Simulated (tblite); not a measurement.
**Run report: C$_{2}$H$_{7}$FGeS, dissociation calculation**

The run: dissociation calculation of C$_{2}$H$_{7}$FGeS, SMILES FC[CH2][GeH2][SH]. Method and program: GFN2-xTB, U-SCC (tblite 0.8.0).

The geometry comes from this level: GFN2-xTB.

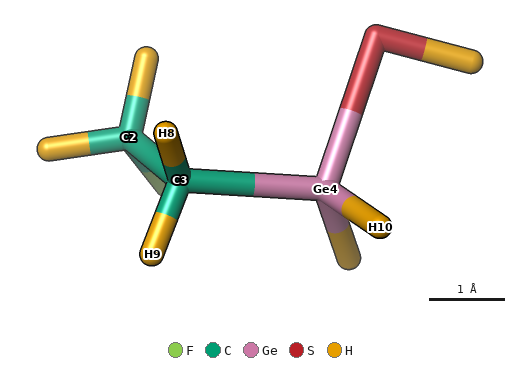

Fig. 1: The input geometry (stick view, seen at a tilt; atoms are numbered from 1 in the order of the input). Sticks mark near contacts. Bond lengths as drawn: C–C 1.51 Å, C–F 1.38 Å, C–Ge 1.99 Å, C–H 1.09 Å, Ge–H 1.51 to 1.52 Å, Ge–S 2.21 Å and H–S 1.32 Å.

Input (job.py):
```python
import json
import numpy as np
from tblite.interface import Calculator
from tblite.interface import symbols_to_numbers

geometry = """
F     -1.923150    -0.427930    -0.312880
C     -1.333100    -0.173290     0.910410
C      0.094360    -0.676370     0.857340
Ge     0.905890    -0.089820    -0.858850
S      0.799450     2.121290    -0.894070
H     -1.943990    -0.673840     1.667350
H     -1.372480     0.911050     1.048190
H      0.653990    -0.291050     1.708660
H      0.109440    -1.765030     0.907850
H      2.360900    -0.513130    -0.927000
H      0.206160    -0.666730    -2.061140
H      1.442540     2.244850    -2.045870
"""
lines = [l.split() for l in geometry.strip().splitlines()]
symbols = [l[0] for l in lines]
numbers = np.array(symbols_to_numbers(symbols))
positions = np.array([l[1:4] for l in lines], float) / 0.52917721

def run(atoms, charge, uhf):
    tb = Calculator("GFN2-xTB", numbers[atoms], positions[atoms], charge=charge, uhf=uhf)
    tb.set("verbosity", 0)
    tb.add("spin-polarization", 1.0)
    return tb.singlepoint()

result = run(list(range(len(numbers))), 0, 0)
a, b = [0, 1, 2, 5, 6, 7, 8], [3, 4, 9, 10, 11]  # atoms on either side of the bond
channels = [[0, 1, 0, 1], [1, 0, -1, 0], [-1, 0, 1, 0]]  # charge and unpaired electrons of a, then of b
print(f"whole molecule: E = {result.get('energy'):.8f} Eh")
print("fragment a:", " ".join(symbols[i] for i in a), "  fragment b:", " ".join(symbols[i] for i in b))
de = []
for qa, na, qb, nb in channels:
    ea, eb = run(a, qa, na).get("energy"), run(b, qb, nb).get("energy")
    de.append(float(ea + eb - result.get("energy")))
    print(f"a({qa:+d}, {na}) + b({qb:+d}, {nb}): E(a) = {ea:.6f}, E(b) = {eb:.6f} Eh, snapping energy {de[-1] * 627.5095:.3f} kcal/mol")
out = {k: np.asarray(result.get(k)).tolist() for k in ("energy", "gradient", "charges", "dipole", "orbital-energies", "orbital-occupations")}
out.update(symbols=symbols, positions=(positions * 0.529177210903).tolist(), snap=de)
json.dump(out, open("results.json", "w"))
```

Launched with:
```bash
python job.py
```

Log:
```
whole molecule: E = -17.77643177 Eh
fragment a: F C C H H H H   fragment b: Ge S H H H
a(+0, 1) + b(+0, 1): E(a) = -10.955420, E(b) = -6.678650 Eh, snapping energy 89.334 kcal/mol
a(+1, 0) + b(-1, 0): E(a) = -10.419418, E(b) = -6.897135 Eh, snapping energy 288.578 kcal/mol
a(-1, 0) + b(+1, 0): E(a) = -11.135956, E(b) = -6.203149 Eh, snapping energy 274.427 kcal/mol
```

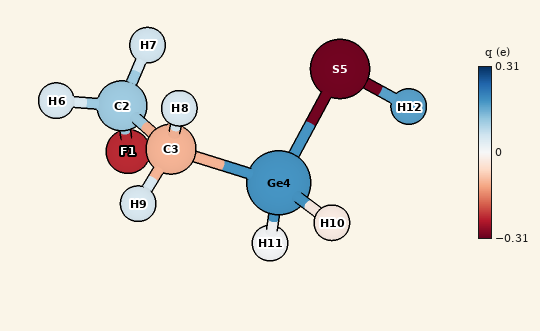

Fig. 2: Mulliken charges, as the colour of each atom (ball-and-stick view, seen at a tilt; atoms are numbered from 1 in the order of the input). By element: F −0.23, C −0.11 to +0.11, Ge +0.18, S −0.30 and H −0.02 to +0.17 e.

Results in brief:

- outcome: converged
- total energy: −17.776432 hartree
- basis functions: 37
- largest force: 0.029 eV/Å
- HOMO: −10.49 eV
- LUMO: −5.18 eV
- dipole moment: 2.25 D
- hardware: 1 thread of Intel Xeon @ 2.50GHz (Skylake/Cascade Lake), 189 GiB of memory available, shared host
- wall time: 0.62 s
- peak memory: 0.068 GiB
